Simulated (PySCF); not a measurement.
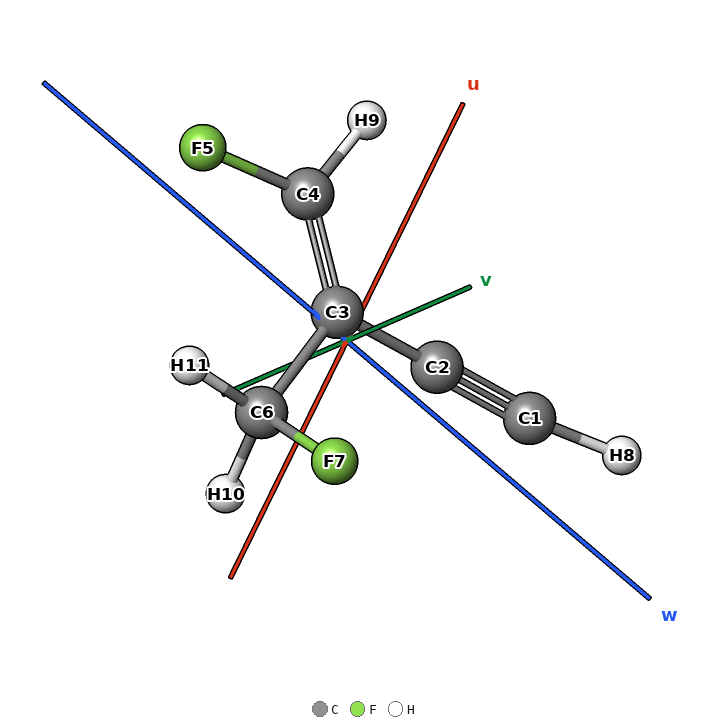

The lines u, v and w are the principal axes of the static dipole polarisability. Geometry: a frame of a GFN2-xTB molecular-dynamics simulation, not a minimum. Computed with PBE0/def2-SVPD (PySCF 2.14.0).

> Along which axis is the molecule most polarisable, and along which least?

Most along w (close to the long direction C1···F5), least along v.

> Give the three principal values.

u 59.3, v 42.2, w 88.9 bohr³; mean 63.5, anisotropy 40.9 bohr³.

Timing: the TDDFT PBE0/def2-SVPD run behind this (11 atoms in its input) took 43 s on one thread (processor not recorded).
